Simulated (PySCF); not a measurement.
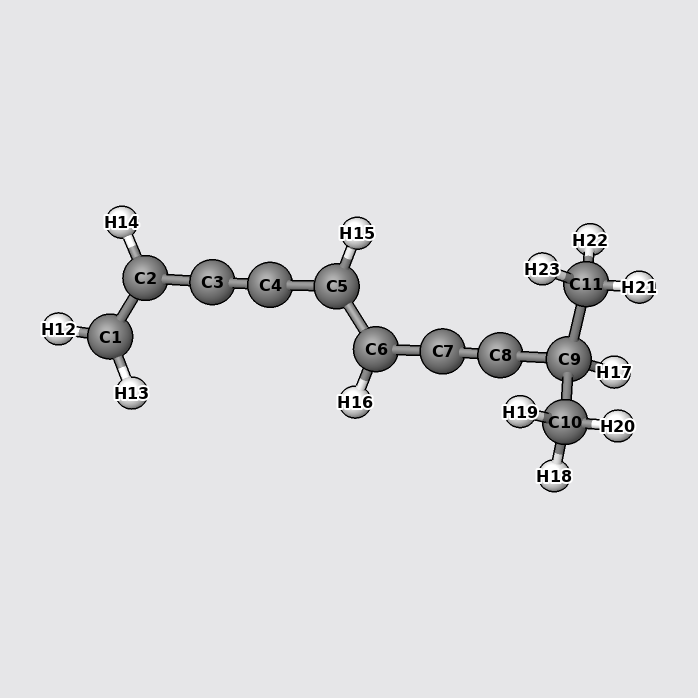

Every bond is drawn as one stick. The geometry was computed by an optimisation with PBE0-D3(BJ)/def2-SVP. No frequency run is at hand to confirm it as a minimum. Level of theory: PBE0/pcSseg-1 in chloroform (IEF-PCM) (PySCF 2.14.0).

Which bond between heavy atoms has the highest Mayer bond order?

Answer. C7–C8, 2.33, at a length of 1.218 Å.

List the Mayer bond orders of C1–C2, C2–C3, C3–C4, C4–C5, C5–C6, C6–C7, C7–C8, C8–C9, C9–C10, C9–C11 (bonds between heavy atoms, one of each equivalent set).

```
  bond  Mayer order  length (Å)
 C1–C2         1.89       1.344
 C2–C3         1.20       1.417
 C3–C4         2.13       1.221
 C4–C5         1.23       1.410
 C5–C6         1.71       1.357
 C6–C7         1.22       1.414
 C7–C8         2.33       1.218
 C8–C9         1.02       1.461
C9–C10         1.03       1.531
C9–C11         1.04       1.531
```

Time and hardware: the PBE0/pcSseg-1 NMR shielding run behind this (23 atoms in its input) needed 2.8 min of wall time on one thread (processor not recorded).
